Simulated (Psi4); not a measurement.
**NH2 (SMILES [NH2]): UB2PLYP/def2-TZVPPD (density fitting for correlation)**

Aim: the vertical doublet–quartet gap of NH2 at UB2PLYP/def2-TZVPPD (density fitting for correlation), from 2 runs. 

The calculation is run with Psi4 1.11.

## (1) Starting point

The species is NH2 (3 atoms), meant as a doublet with charge 0. As SMILES, `[NH2]`. Geometry: relaxed at PBE0-D4/def2-TZVP.

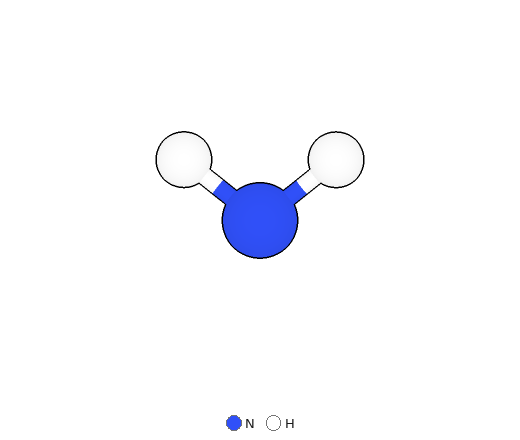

The structure, seen from a chosen angle (nitrogen blue, hydrogen white).

## (2) A single-point energy at UB2PLYP/def2-TZVPPD (density fitting for correlation)

The input, h2n.dat:

```
memory 2200 mb

molecule {
  0 2
  N      0.63700778    -0.37796412     0.31403469
  H      0.24708169     1.52296808     0.30127904
  H     -0.88408947    -1.14498506    -0.61529483
  units bohr
  symmetry c1
}

set basis def2-TZVPPD
set reference uks
set puream true
set e_convergence 1e-09
set d_convergence 1e-08
set scf_type pk
set dft_radial_points 99
set dft_spherical_points 590
set num_frozen_docc 1
set maxiter 100

e, wfn = energy("b2plyp", return_wfn=True)
print_variables()
```

Launch:

```sh
$ psi4 h2n.dat h2n.out -n 1
```

h2n.out (excerpt; [...] marks lines left out):

```text
[...]
  Running in c1 symmetry.
[...]
  Nuclear repulsion =    7.543471866975348
[...]
  Multiplicity = 2
[...]
  Nalpha       = 5
  Nbeta        = 4
[...]
    Number of basis functions: 71
[...]
   @UKS iter   1:   -55.73356194617106   -5.15799e-01   5.35873e-03 ADIIS/DIIS
[...]
   @UKS iter  10:   -55.79887985905069   -1.54614e-11   9.01879e-09 DIIS
[...]
   @S^2 Observed:                7.550883442E-01
[...]
    Orbital Energies [Eh]
    ---------------------
    Alpha Occupied:
       1A    -14.872157     2A     -0.985449     3A     -0.548154
       4A     -0.407260     5A     -0.402099
    Alpha Virtual:
       6A      0.038137     7A      0.115110     8A      0.150731
       9A      0.158590    10A      0.188569    11A      0.206033
      12A      0.213890    13A      0.273343    14A      0.330314
      15A      0.333962    16A      0.344182    17A      0.391772
      18A      0.475974    19A      0.479628    20A      0.608964
      21A      0.620364    22A      0.638557    23A      0.675247
      24A      0.751536    25A      0.840535    26A      0.952288
[...]
  @UKS Final Energy:   -55.79887985905069
   => Energetics <=
    Nuclear Repulsion Energy =              7.5434718669753478
    One-Electron Energy =                 -90.1901399303146434
    Two-Electron Energy =                  30.4817847055735669
    DFT Exchange-Correlation Energy =      -3.6339965012849715
    Empirical Dispersion Energy =           0.0000000000000000
    VV10 Nonlocal Energy =                  0.0000000000000000
    Total Energy =                        -55.7988798590506931
[...]
 Multipole Moments:
 ------------------------------------------------------------------------------------
     Multipole            Electronic (a.u.)      Nuclear  (a.u.)        Total (a.u.)
 ------------------------------------------------------------------------------------
 L = 1.  Multiply by 2.5417464519 to convert [e a0] to [Debye]
 Dipole X            :          0.2908794           -0.9230241           -0.6321447
 Dipole Y            :         -0.1556840            0.4940110            0.3383270
 Dipole Z            :         -0.0000000            0.0000000           -0.0000000
 Magnitude           :                                                    0.7169882
[...]
```

Wall time 22 s (1 thread of Intel Xeon at 2.50GHz (Skylake/Cascade Lake), shared host); peak memory 0.61 GiB.

## (3) The quartet, same level

The input, job.py:

```python
import psi4

psi4.set_memory('2200 MB')
psi4.set_num_threads(1)
psi4.core.set_output_file('psi4.out', False)

mol = psi4.geometry("""
0 4
N      0.337090    -0.200010     0.166180
H      0.130750     0.805920     0.159430
H     -0.467840    -0.605900    -0.325600
units angstrom
symmetry c1
""")

options = {'basis': 'def2-TZVPPD', 'reference': 'uks', 'puream': True, 'e_convergence': 1e-09, 'd_convergence': 1e-08, 'scf_type': 'pk', 'dft_radial_points': 99, 'dft_spherical_points': 590, 'num_frozen_docc': 1, 'maxiter': 100}
psi4.set_options(options)

e, wfn = psi4.energy("B2PLYP", molecule=mol, return_wfn=True)
print('E =', round(e, 9))
```

Launch:

```sh
$ python job.py
```

psi4.out (excerpt; [...] marks lines left out):

```text
[...]
  Running in c1 symmetry.
[...]
  Nuclear repulsion =    7.543471872528530
[...]
  Multiplicity = 4
[...]
  Nalpha       = 6
  Nbeta        = 3
[...]
    Number of basis functions: 71
[...]
   @UKS iter   1:   -55.52274768288881   -3.04985e-01   2.24921e-03 DIIS/ADIIS
[...]
   @UKS iter  10:   -55.53579126853382   -6.45812e-11   9.73749e-09 DIIS
[...]
   @S^2 Observed:                3.754557561E+00
[...]
    Orbital Energies [Eh]
    ---------------------
    Alpha Occupied:
       1A    -15.081042     2A     -1.176092     3A     -0.704203
       4A     -0.669932     5A     -0.586953     6A     -0.119578
    Alpha Virtual:
       7A      0.046866     8A      0.077554     9A      0.108258
      10A      0.143589    11A      0.147916    12A      0.180206
      13A      0.227323    14A      0.253721    15A      0.269034
      16A      0.273613    17A      0.337640    18A      0.412143
      19A      0.417321    20A      0.508071    21A      0.528227
      22A      0.553433    23A      0.602506    24A      0.663042
      25A      0.767194    26A      0.878702    27A      0.934570
[...]
  @UKS Final Energy:   -55.53579126853382
   => Energetics <=
    Nuclear Repulsion Energy =              7.5434718725285297
    One-Electron Energy =                 -88.5783501976320764
    Two-Electron Energy =                  29.0652747918695553
    DFT Exchange-Correlation Energy =      -3.5661877352998297
    Empirical Dispersion Energy =           0.0000000000000000
    VV10 Nonlocal Energy =                  0.0000000000000000
    Total Energy =                        -55.5357912685338206
[...]
 Multipole Moments:
 ------------------------------------------------------------------------------------
     Multipole            Electronic (a.u.)      Nuclear  (a.u.)        Total (a.u.)
 ------------------------------------------------------------------------------------
 L = 1.  Multiply by 2.5417464519 to convert [e a0] to [Debye]
 Dipole X            :          1.4554369           -0.9230241            0.5324128
 Dipole Y            :         -0.7789852            0.4940110           -0.2849742
 Dipole Z            :         -0.0000000            0.0000000           -0.0000000
 Magnitude           :                                                    0.6038821
[...]
```

The script printed:

```text
E = -55.583286683
```

Run time: 20 s. Hardware: 1 thread of Intel Xeon at 2.50GHz (Skylake/Cascade Lake), shared host; peak memory 0.61 GiB.

## (4) Results

At UB2PLYP/def2-TZVPPD (density fitting for correlation), 1 core orbital frozen:

| quantity | value |
| --- | --- |
| doublet: total energy | -55.85902 Eh |
| doublet: HOMO energy (SCF part's orbitals) (highest over α and β) | -10.24 eV |
| doublet: LUMO energy (SCF part's orbitals) (lowest over α and β) | -0.86 eV |
| doublet: ⟨S²⟩ | 0.755 |
| quartet: total energy | -55.58329 Eh |
| quartet: HOMO energy (SCF part's orbitals) (highest over α and β) | -3.25 eV |
| quartet: ⟨S²⟩ | 3.755 |
| vertical energy of the quartet above the doublet | 7.503 eV |

What this shows: At this shape the quartet lies 7.50 eV (724 kJ/mol) above the doublet.
